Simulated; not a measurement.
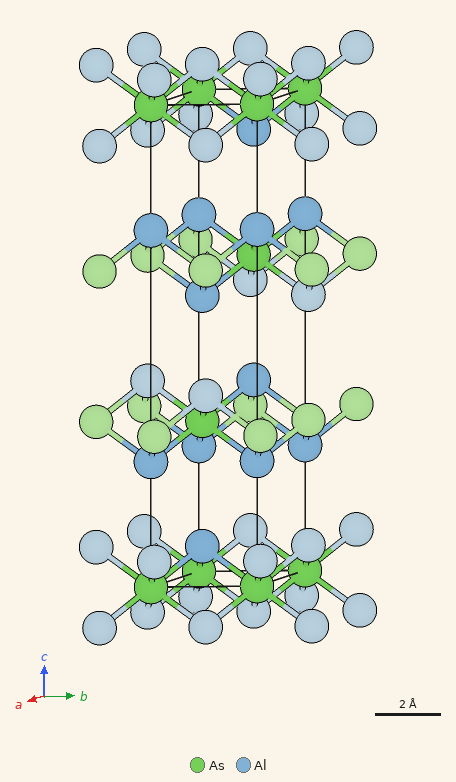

Figure 1. The starting structure (ball-and-stick view of the cell 3 times as large as that of the calculation, set on its symmetry axes, seen slightly off an axis; neighbours outside the cell are drawn fainter). An atom can appear more than once, as a periodic image. Near neighbours in the periodic cell (some may lie outside the picture): As has 6 Al at 2.19 Å; Al has 3 As at 2.19 Å.

# Geometry relaxation, with input and output: Al2As (part 1 of 2)

Al2As (R-3m, 3 atoms in the cell), computed with DFT, PBEsol, PAW with the program's default frozen-core files, scalar-relativistic, no spin polarisation.

The structure was built on a prototype by a generator; it need not be a known phase. It belongs to a series of runs on one base structure; here: cell and atoms relaxed, PAW files.

The program's output:
```
basis.fft_grid_basis auto: the FFT boxes are laid along the combinations [[1, 0, -1], [0, 1, -1], [0, 0, 1]] of the cell's own vectors, 3.278, 3.278 and 5.371 Å long. The dense box has 24×24×36 points. Along the cell's own vectors, as sized, it would have 36×36×36, 2.25 times as many. Of the 12 symmetry operations that the crystal satisfies within crystal.symmetry.tolerance (time reversal apart; of a slab, those that keep its plane) the dense box along the cell's own vectors carries 12, and the one as laid loses 8 of those. basis.fft_grid_basis: typed keeps the cell's own vectors: state it where this run's energies or levels are differenced outside the engine with another run's, or held beside a run that keeps those vectors.
Engine: dft, x86_64-unknown-linux-gnu
Pseudopotentials: kind: paw
Pseudopotential: As, paw, valence charge 15, recommended cutoff 420 eV (normal), As.paw
Pseudopotential: Al, paw, valence charge 3, recommended cutoff 420 eV (normal), Al.paw
Functional definition: PBEsol
  exchange = pbesol_x
  correlation = pbesol_c
Crystal: 3 atoms, lattice volume = 46.771 Å³
Basis set: ecut = 420 eV, 923 PW (Γ), FFT grids on a1−a3, a2−a3, a3, exchange–correlation on 48×48×72 points (8 copies of the dense FFT grid, shifted against one another)
Bands: 15, of which v1, the nominal top of the filled ones, is band 11 counted from 1 (10 counted from 0)
Symmetry: 12 space group operations
Space group: R-3m (ITA 166), of the structure as read, at distance tolerance 3.6e-5 Å
k-points: 231 of 2197
Non-local potential: As, projectors of the file, l = 0: 2, l = 1: 2, l = 2: 3, l = 3: 1
Non-local potential: Al, projectors of the file, l = 0: 2, l = 1: 2, l = 2: 1
PAW form: soft (Blöchl's): semilocal exchange-correlation on the pseudo side does not see the compensation charge
PAW frozen core: As, regenerated for the run's functional, and the local potential with it (the file was generated under x = pbe(κ = 0.804, μ = 0.2195149727645171), c = pbe(β = 0.06672455060314922))
PAW frozen core: Al, regenerated for the run's functional, and the local potential with it (the file was generated under x = pbe(κ = 0.804, μ = 0.2195149727645171), c = pbe(β = 0.06672455060314922))
PAW one-centre angular grid: As, 590 points (default); XC on 64 Gauss nodes
PAW one-centre angular grid: Al, 110 points (default); XC on 64 Gauss nodes
Initial density: superposition of atomic densities (neutral atoms: chi_scale 0, normalization atom), corrected by the library's trained network
Initial wavefunctions: pseudopotential atomic-orbital guess
Functional: x = pbesol(κ = 0.804, μ = 0.12345679012345678), c = pbesol(β = 0.046)
SCF iter   1: F=—  HF=-5857.909817 eV  |F-HF|=—  |Δ(HF+E_count)|=         —  Δρ=7.25e-3  dr2=1.16e-1  ethr=1.77e-3  ⟨swp⟩=6.3  Hψ=20889  notcnv=0
preconditioner: auto → Kerker (q_TF=auto, 2.387 Å⁻¹)  [metal: Δε(μ)=0.016 eV  Ē_g=10.297 eV  σ=0.050 eV  W_gap=0.08  n_scr=14 (ndim 8)  ℏωp=18.0 eV  f_vac=0.000  D(μ)=1.07/eV (n_scr^D=2)]
SCF iter   2: F=—  HF=-5857.891013 eV  |F-HF|=—  |Δ(HF+E_count)|=   1.88e-2  Δρ=4.67e-3  dr2=4.84e-2  ethr=5.53e-4  ⟨swp⟩=1.5  Hψ=5460  notcnv=0  defer=27
SCF iter   3: F=—  HF=-5857.877894 eV  |F-HF|=—  |Δ(HF+E_count)|=   1.31e-2  Δρ=1.30e-3  dr2=3.38e-3  ethr=2.30e-4  ⟨swp⟩=2.2  Hψ=5193  notcnv=0  defer=50
SCF iter   4: F=—  HF=-5857.876311 eV  |F-HF|=—  |Δ(HF+E_count)|=   1.58e-3  Δρ=5.46e-4  dr2=3.16e-4  ethr=1.61e-5  ⟨swp⟩=2.0  Hψ=6762  notcnv=0  defer=50
SCF iter   5: F=—  HF=-5857.876267 eV  |F-HF|=—  |Δ(HF+E_count)|=   4.40e-5  Δρ=2.20e-4  dr2=7.20e-5  ethr=1.50e-6  ⟨swp⟩=2.0  Hψ=4278  notcnv=0  defer=51
SCF iter   6: F=—  HF=-5857.876267 eV  |F-HF|=—  |Δ(HF+E_count)|=   1.09e-7  Δρ=5.04e-5  dr2=2.84e-6  ethr=3.43e-7  ⟨swp⟩=1.9  Hψ=4291  notcnv=0  defer=52
SCF iter   7: F=-5857.876266 eV  HF=-5857.876266 eV  |F-HF|=2.59e-8  |Δ(HF+E_count)|=   9.30e-7  Δρ=6.73e-6  dr2=4.51e-8  ethr=4.76e-10  ⟨swp⟩=3.5  Hψ=13775  notcnv=0
SCF 1 converged in 7 iterations: F = -5857.876266 eV  dr2 = 4.51e-8
  greatest PAW one-centre occupation: 0.999 electrons in one spin orbital (limit 2), on the As atom at site 0 (counted from 0), in its partial waves of l = 2
relax step   1: F+E_penalty+E_count = -5857.87626559 eV  Δ(F+E_penalty+E_count) = +0.000e0 eV  max|allowed force component| = 7.443e0 eV/Å  Δτ_max = 0.0000 Å  P = +55.308 GPa  Ω = 46.771 Å³  (7 SCF iters, dr2 threshold 1.00e-7 eV, accepted)
Crystal: 3 atoms, lattice volume = 50.026 Å³
Basis set: ecut = 420 eV, 971 PW (Γ), FFT grids on a1−a3, a2−a3, a3, exchange–correlation on 48×48×72 points (8 copies of the dense FFT grid, shifted against one another)
Initial density: handed on by an earlier stage of this run
Initial wavefunctions: those handed on with the density
iter 1 solved again at ethr=4.05e-4 eV; its pass at ethr=3.10e-3 eV (dr2=8.50e-2 eV) is discarded
SCF iter   1: F=—  HF=-5860.886168 eV  |F-HF|=—  |Δ(HF+E_count)|=         —  Δρ=9.84e-3  dr2=8.57e-2  ethr=4.05e-4  ⟨swp⟩=1.0  Hψ=24864  notcnv=0
preconditioner: auto → Kerker (q_TF=auto, 2.361 Å⁻¹)  [metal: Δε(μ)=0.016 eV  Ē_g=9.506 eV  σ=0.050 eV  W_gap=0.08  n_scr=14 (ndim 8)  ℏωp=17.4 eV  f_vac=0.000  D(μ)=0.62/eV (n_scr^D=2)]
SCF iter   2: F=—  HF=-5860.867533 eV  |F-HF|=—  |Δ(HF+E_count)|=   1.86e-2  Δρ=6.15e-3  dr2=3.81e-2  ethr=4.05e-4  ⟨swp⟩=2.0  Hψ=4103  notcnv=0
SCF iter   3: F=—  HF=-5860.857191 eV  |F-HF|=—  |Δ(HF+E_count)|=   1.03e-2  Δρ=1.58e-3  dr2=4.20e-3  ethr=1.82e-4  ⟨swp⟩=2.8  Hψ=6658  notcnv=0
SCF iter   4: F=—  HF=-5860.854741 eV  |F-HF|=—  |Δ(HF+E_count)|=   2.45e-3  Δρ=8.31e-4  dr2=8.26e-4  ethr=2.00e-5  ⟨swp⟩=2.0  Hψ=6866  notcnv=0  defer=9
SCF iter   5: F=—  HF=-5860.854480 eV  |F-HF|=—  |Δ(HF+E_count)|=   2.61e-4  Δρ=1.74e-4  dr2=3.01e-5  ethr=3.93e-6  ⟨swp⟩=2.0  Hψ=4222  notcnv=0  defer=9
SCF iter   6: F=—  HF=-5860.854467 eV  |F-HF|=—  |Δ(HF+E_count)|=   1.30e-5  Δρ=4.81e-5  dr2=1.41e-6  ethr=1.43e-7  ⟨swp⟩=2.0  Hψ=4504  notcnv=0  defer=9
SCF iter   7: F=-5860.854467 eV  HF=-5860.854467 eV  |F-HF|=2.30e-8  |Δ(HF+E_count)|=   2.28e-7  Δρ=9.73e-6  dr2=6.76e-8  ethr=1.43e-9  ⟨swp⟩=4.5  Hψ=11813  notcnv=0
SCF 2 converged in 7 iterations: F = -5860.854467 eV  dr2 = 6.76e-8
relax step   2: F+E_penalty+E_count = -5860.85446672 eV  Δ(F+E_penalty+E_count) = -2.978e0 eV  max|allowed force component| = 3.579e0 eV/Å  Δτ_max = 0.1946 Å  P = +24.211 GPa  Ω = 50.026 Å³  energy of the carried Pulay correction = -1.033e-3 eV  (7 SCF iters, dr2 threshold 3.00e-7 eV, accepted)
Crystal: 3 atoms, lattice volume = 52.350 Å³
Basis set: ecut = 420 eV, 1043 PW (Γ), FFT grids on a1−a3, a2−a3, a3, exchange–correlation on 48×48×72 points (8 copies of the dense FFT grid, shifted against one another)
iter 1 solved again at ethr=1.17e-3 eV; its pass at ethr=3.10e-3 eV (dr2=2.46e-1 eV) is discarded
SCF iter   1: F=—  HF=-5861.864038 eV  |F-HF|=—  |Δ(HF+E_count)|=         —  Δρ=1.43e-2  dr2=2.44e-1  ethr=1.17e-3  ⟨swp⟩=1.0  Hψ=25129  notcnv=0
preconditioner: auto → Kerker (q_TF=auto, 2.343 Å⁻¹)  [metal: Δε(μ)=0.019 eV  Ē_g=8.867 eV  σ=0.050 eV  W_gap=0.10  n_scr=14 (ndim 8)  ℏωp=17.0 eV  f_vac=0.000  D(μ)=1.24/eV (n_scr^D=2)]
SCF iter   2: F=—  HF=-5861.826437 eV  |F-HF|=—  |Δ(HF+E_count)|=   3.76e-2  Δρ=7.50e-3  dr2=6.60e-2  ethr=1.16e-3  ⟨swp⟩=1.7  Hψ=3785  notcnv=0
SCF iter   3: F=—  HF=-5861.815780 eV  |F-HF|=—  |Δ(HF+E_count)|=   1.07e-2  Δρ=1.41e-3  dr2=7.11e-4  ethr=3.14e-4  ⟨swp⟩=3.0  Hψ=6885  notcnv=0
SCF iter   4: F=—  HF=-5861.814656 eV  |F-HF|=—  |Δ(HF+E_count)|=   1.12e-3  Δρ=8.52e-4  dr2=2.42e-4  ethr=3.38e-6  ⟨swp⟩=2.0  Hψ=6718  notcnv=0  defer=3
SCF iter   5: F=—  HF=-5861.814658 eV  |F-HF|=—  |Δ(HF+E_count)|=   1.76e-6  Δρ=2.87e-4  dr2=1.00e-4  ethr=1.15e-6  ⟨swp⟩=2.0  Hψ=4468  notcnv=0  defer=3
SCF iter   6: F=—  HF=-5861.814639 eV  |F-HF|=—  |Δ(HF+E_count)|=   1.92e-5  Δρ=4.76e-5  dr2=2.33e-6  ethr=4.77e-7  ⟨swp⟩=1.5  Hψ=3789  notcnv=0  defer=3
SCF iter   7: F=-5861.814638 eV  HF=-5861.814639 eV  |F-HF|=1.05e-7  |Δ(HF+E_count)|=   1.11e-7  Δρ=1.00e-5  dr2=1.02e-7  ethr=1.43e-9  ⟨swp⟩=5.0  Hψ=12322  notcnv=0
SCF 3 converged in 7 iterations: F = -5861.814638 eV  dr2 = 1.02e-7
relax step   3: F+E_penalty+E_count = -5861.81463847 eV  Δ(F+E_penalty+E_count) = -9.602e-1 eV  max|allowed force component| = 8.756e-1 eV/Å  Δτ_max = 0.1896 Å  P = +8.066 GPa  Ω = 52.350 Å³  energy of the carried Pulay correction = -1.730e-3 eV  (7 SCF iters, dr2 threshold 3.00e-7 eV, accepted)
Crystal: 3 atoms, lattice volume = 55.602 Å³
Basis set: ecut = 420 eV, 1085 PW (Γ), FFT grids on a1−a3, a2−a3, a3, exchange–correlation on 48×48×72 points (8 copies of the dense FFT grid, shifted against one another)
iter 1 solved again at ethr=1.85e-5 eV; its pass at ethr=3.10e-3 eV (dr2=3.88e-3 eV) is discarded
SCF iter   1: F=—  HF=-5861.972912 eV  |F-HF|=—  |Δ(HF+E_count)|=         —  Δρ=2.93e-3  dr2=3.79e-3  ethr=1.85e-5  ⟨swp⟩=2.1  Hψ=27610  notcnv=0
preconditioner: auto → Kerker (q_TF=auto, 2.320 Å⁻¹)  [metal: Δε(μ)=0.010 eV  Ē_g=8.612 eV  σ=0.050 eV  W_gap=0.05  n_scr=14 (ndim 8)  ℏωp=16.5 eV  f_vac=0.000  D(μ)=1.19/eV (n_scr^D=2)]
SCF iter   2: F=—  HF=-5861.972432 eV  |F-HF|=—  |Δ(HF+E_count)|=   4.80e-4  Δρ=1.87e-3  dr2=1.60e-3  ethr=1.81e-5  ⟨swp⟩=1.0  Hψ=3465  notcnv=0
SCF iter   3: F=—  HF=-5861.972259 eV  |F-HF|=—  |Δ(HF+E_count)|=   1.73e-4  Δρ=2.68e-4  dr2=5.07e-5  ethr=7.62e-6  ⟨swp⟩=2.1  Hψ=5760  notcnv=0
SCF iter   4: F=—  HF=-5861.972220 eV  |F-HF|=—  |Δ(HF+E_count)|=   3.88e-5  Δρ=1.35e-4  dr2=1.22e-5  ethr=2.41e-7  ⟨swp⟩=2.0  Hψ=5758  notcnv=0
SCF iter   5: F=—  HF=-5861.972217 eV  |F-HF|=—  |Δ(HF+E_count)|=   2.44e-6  Δρ=3.01e-5  dr2=8.40e-7  ethr=5.83e-8  ⟨swp⟩=2.1  Hψ=4585  notcnv=0
SCF iter   6: F=-5861.972217 eV  HF=-5861.972217 eV  |F-HF|=1.49e-8  |Δ(HF+E_count)|=   1.67e-7  Δρ=7.65e-6  dr2=4.84e-8  ethr=1.43e-9  ⟨swp⟩=4.7  Hψ=12187  notcnv=0
SCF 4 converged in 6 iterations: F = -5861.972217 eV  dr2 = 4.84e-8
relax step   4: F+E_penalty+E_count = -5861.97221731 eV  Δ(F+E_penalty+E_count) = -1.576e-1 eV  max|allowed force component| = 1.419e-1 eV/Å  Δτ_max = 0.0287 Å  P = +2.134 GPa  Ω = 55.602 Å³  energy of the carried Pulay correction = -2.652e-3 eV  (6 SCF iters, dr2 threshold 3.00e-7 eV, accepted)
Crystal: 3 atoms, lattice volume = 57.392 Å³
Basis set: ecut = 420 eV, 1127 PW (Γ), FFT grids on a1−a3, a2−a3, a3, exchange–correlation on 48×48×72 points (8 copies of the dense FFT grid, shifted against one another)
iter 1 solved again at ethr=9.10e-6 eV; its pass at ethr=3.10e-3 eV (dr2=1.91e-3 eV) is discarded
SCF iter   1: F=—  HF=-5861.987279 eV  |F-HF|=—  |Δ(HF+E_count)|=         —  Δρ=1.72e-3  dr2=1.91e-3  ethr=9.10e-6  ⟨swp⟩=2.1  Hψ=27698  notcnv=0
preconditioner: auto → Kerker (q_TF=auto, 2.307 Å⁻¹)  [metal: Δε(μ)=0.029 eV  Ē_g=8.480 eV  σ=0.050 eV  W_gap=0.14  n_scr=14 (ndim 8)  ℏωp=16.3 eV  f_vac=0.000  D(μ)=1.08/eV (n_scr^D=2)]
SCF iter   2: F=—  HF=-5861.987015 eV  |F-HF|=—  |Δ(HF+E_count)|=   2.64e-4  Δρ=1.07e-3  dr2=7.26e-4  ethr=9.07e-6  ⟨swp⟩=1.0  Hψ=3465  notcnv=0
SCF iter   3: F=—  HF=-5861.986891 eV  |F-HF|=—  |Δ(HF+E_count)|=   1.24e-4  Δρ=1.50e-4  dr2=1.54e-5  ethr=3.46e-6  ⟨swp⟩=2.1  Hψ=4122  notcnv=0
SCF iter   4: F=—  HF=-5861.986917 eV  |F-HF|=—  |Δ(HF+E_count)|=   2.61e-5  Δρ=4.34e-5  dr2=1.29e-6  ethr=7.34e-8  ⟨swp⟩=2.4  Hψ=5699  notcnv=0
SCF iter   5: F=—  HF=-5861.986914 eV  |F-HF|=—  |Δ(HF+E_count)|=   2.46e-6  Δρ=2.18e-5  dr2=3.75e-7  ethr=1.43e-9  ⟨swp⟩=5.1  Hψ=14078  notcnv=0
SCF iter   6: F=-5861.986914 eV  HF=-5861.986914 eV  |F-HF|=1.14e-8  |Δ(HF+E_count)|=   9.45e-8  Δρ=8.03e-6  dr2=4.31e-8  ethr=1.43e-9  ⟨swp⟩=4.5  Hψ=11323  notcnv=0
SCF 5 converged in 6 iterations: F = -5861.986914 eV  dr2 = 4.31e-8
relax step   5: F+E_penalty+E_count = -5861.98691410 eV  Δ(F+E_penalty+E_count) = -1.470e-2 eV  max|allowed force component| = 9.116e-2 eV/Å  Δτ_max = 0.0072 Å  P = +0.131 GPa  Ω = 57.392 Å³  energy of the carried Pulay correction = -3.135e-3 eV  (6 SCF iters, dr2 threshold 3.00e-7 eV, accepted)
Crystal: 3 atoms, lattice volume = 57.289 Å³
Basis set: ecut = 420 eV, 1115 PW (Γ), FFT grids on a1−a3, a2−a3, a3, exchange–correlation on 48×48×72 points (8 copies of the dense FFT grid, shifted against one another)
iter 1 solved again at ethr=2.46e-6 eV; its pass at ethr=3.10e-3 eV (dr2=5.16e-4 eV) is discarded
SCF iter   1: F=—  HF=-5861.988312 eV  |F-HF|=—  |Δ(HF+E_count)|=         —  Δρ=6.15e-4  dr2=5.12e-4  ethr=2.46e-6  ⟨swp⟩=2.0  Hψ=23726  notcnv=0
preconditioner: auto → Kerker (q_TF=auto, 2.308 Å⁻¹)  [metal: Δε(μ)=0.056 eV  Ē_g=8.467 eV  σ=0.050 eV  W_gap=0.26  n_scr=14 (ndim 8)  ℏωp=16.3 eV  f_vac=0.000  D(μ)=0.95/eV (n_scr^D=2)]
SCF iter   2: F=—  HF=-5861.988229 eV  |F-HF|=—  |Δ(HF+E_count)|=   8.29e-5  Δρ=3.43e-4  dr2=1.64e-4  ethr=2.44e-6  ⟨swp⟩=1.0  Hψ=3465  notcnv=0
SCF iter   3: F=—  HF=-5861.988224 eV  |F-HF|=—  |Δ(HF+E_count)|=   4.65e-6  Δρ=7.37e-5  dr2=3.95e-6  ethr=7.81e-7  ⟨swp⟩=2.5  Hψ=5608  notcnv=0
SCF iter   4: F=—  HF=-5861.988220 eV  |F-HF|=—  |Δ(HF+E_count)|=   4.41e-6  Δρ=4.55e-5  dr2=1.16e-6  ethr=1.88e-8  ⟨swp⟩=2.0  Hψ=5873  notcnv=0
SCF iter   5: F=-5861.988219 eV  HF=-5861.988219 eV  |F-HF|=1.47e-7  |Δ(HF+E_count)|=   2.68e-7  Δρ=1.09e-5  dr2=1.82e-7  ethr=1.43e-9  ⟨swp⟩=3.1  Hψ=14117  notcnv=0
SCF 6 converged in 5 iterations: F = -5861.988219 eV  dr2 = 1.82e-7
relax step   6: F+E_penalty+E_count = -5861.98821919 eV  Δ(F+E_penalty+E_count) = -1.305e-3 eV  max|allowed force component| = 2.609e-2 eV/Å  Δτ_max = 0.0087 Å  P = +0.037 GPa  Ω = 57.289 Å³  energy of the carried Pulay correction = -3.107e-3 eV  (5 SCF iters, dr2 threshold 3.00e-7 eV, accepted)
Crystal: 3 atoms, lattice volume = 57.284 Å³
iter 1 solved again at ethr=2.71e-7 eV; its pass at ethr=3.10e-3 eV (dr2=5.70e-5 eV) is discarded
SCF iter   1: F=—  HF=-5861.988267 eV  |F-HF|=—  |Δ(HF+E_count)|=         —  Δρ=2.33e-4  dr2=5.60e-5  ethr=2.71e-7  ⟨swp⟩=2.0  Hψ=23148  notcnv=0
preconditioner: auto → Kerker (q_TF=auto, 2.308 Å⁻¹)  [metal: Δε(μ)=0.037 eV  Ē_g=8.463 eV  σ=0.050 eV  W_gap=0.18  n_scr=14 (ndim 8)  ℏωp=16.3 eV  f_vac=0.000  D(μ)=0.92/eV (n_scr^D=2)]
SCF iter   2: F=—  HF=-5861.988285 eV  |F-HF|=—  |Δ(HF+E_count)|=   1.75e-5  Δρ=1.35e-4  dr2=1.82e-5  ethr=2.67e-7  ⟨swp⟩=1.0  Hψ=3465  notcnv=0
SCF iter   3: F=—  HF=-5861.988281 eV  |F-HF|=—  |Δ(HF+E_count)|=   3.42e-6  Δρ=2.83e-5  dr2=4.67e-7  ethr=8.68e-8  ⟨swp⟩=2.0  Hψ=5798  notcnv=0
SCF iter   4: F=—  HF=-5861.988281 eV  |F-HF|=—  |Δ(HF+E_count)|=   4.59e-7  Δρ=1.68e-5  dr2=1.43e-7  ethr=2.22e-9  ⟨swp⟩=2.0  Hψ=5916  notcnv=0
SCF iter   5: F=-5861.988281 eV  HF=-5861.988281 eV  |F-HF|=1.97e-8  |Δ(HF+E_count)|=   2.00e-8  Δρ=5.55e-6  dr2=2.48e-8  ethr=2.03e-10  ⟨swp⟩=3.5  Hψ=14712  notcnv=0
SCF 7 converged in 5 iterations: F = -5861.988281 eV  dr2 = 2.48e-8
relax step   7: F+E_penalty+E_count = -5861.98828060 eV  Δ(F+E_penalty+E_count) = -6.141e-5 eV  max|allowed force component| = 7.484e-3 eV/Å  Δτ_max = 0.0034 Å  P = -0.057 GPa  Ω = 57.284 Å³  energy of the carried Pulay correction = -3.106e-3 eV  (5 SCF iters, dr2 threshold 4.25e-8 eV, accepted)
Crystal: 3 atoms, lattice volume = 57.258 Å³
iter 1 solved again at ethr=1.11e-8 eV; its pass at ethr=3.10e-3 eV (dr2=2.34e-6 eV) is discarded
SCF iter   1: F=—  HF=-5861.988295 eV  |F-HF|=—  |Δ(HF+E_count)|=         —  Δρ=7.54e-5  dr2=2.63e-6  ethr=1.11e-8  ⟨swp⟩=3.1  Hψ=24973  notcnv=0
preconditioner: auto → Kerker (q_TF=auto, 2.308 Å⁻¹)  [metal: Δε(μ)=0.038 eV  Ē_g=8.469 eV  σ=0.050 eV  W_gap=0.18  n_scr=14 (ndim 8)  ℏωp=16.3 eV  f_vac=0.000  D(μ)=0.94/eV (n_scr^D=2)]
SCF iter   2: F=—  HF=-5861.988321 eV  |F-HF|=—  |Δ(HF+E_count)|=   2.60e-5  Δρ=4.85e-5  dr2=1.17e-6  ethr=1.11e-8  ⟨swp⟩=1.0  Hψ=3465  notcnv=0
SCF iter   3: F=—  HF=-5861.988321 eV  |F-HF|=—  |Δ(HF+E_count)|=   9.63e-8  Δρ=6.01e-6  dr2=3.39e-8  ethr=2.59e-10  ⟨swp⟩=3.5  Hψ=15003  notcnv=0
SCF iter   4: F=-5861.988320 eV  HF=-5861.988320 eV  |F-HF|=8.03e-9  |Δ(HF+E_count)|=   3.48e-8  Δρ=3.31e-6  dr2=1.35e-8  ethr=1.61e-10  ⟨swp⟩=4.3  Hψ=11753  notcnv=0
SCF 8 converged in 4 iterations: F = -5861.988320 eV  dr2 = 1.35e-8
relax step   8: F+E_penalty+E_count = -5861.98832047 eV  Δ(F+E_penalty+E_count) = -3.987e-5 eV  max|allowed force component| = 6.040e-4 eV/Å  Δτ_max = 0.0005 Å  P = +0.005 GPa  Ω = 57.258 Å³  energy of the carried Pulay correction = -3.099e-3 eV  (4 SCF iters, dr2 threshold 5.45e-8 eV, accepted)
Basis set: ecut = 420 eV, 1115 PW (Γ), FFT grids on a1−a3, a2−a3, a3, exchange–correlation on 48×48×80 points (8 copies of the dense FFT grid, shifted against one another)
Initial wavefunctions: pseudopotential atomic-orbital guess (no wavefunctions were taken with the density)
iter 1 solved again at ethr=3.78e-8 eV; its pass at ethr=3.10e-3 eV (dr2=7.94e-6 eV) is discarded
```

Time and hardware: the run behind this (3 atoms in its input) took 84 s of wall time on one thread of Intel Xeon Platinum 8259CL (Skylake/Cascade Lake), with a peak memory of 0.57 GiB. Launch command: `dft run input.yaml --threads 1 --pin off --max-ram 3072MiB --backend cpu --events-out ev --progress --plain --runs-dir out`. The host was shared with other jobs. The program was a development build.
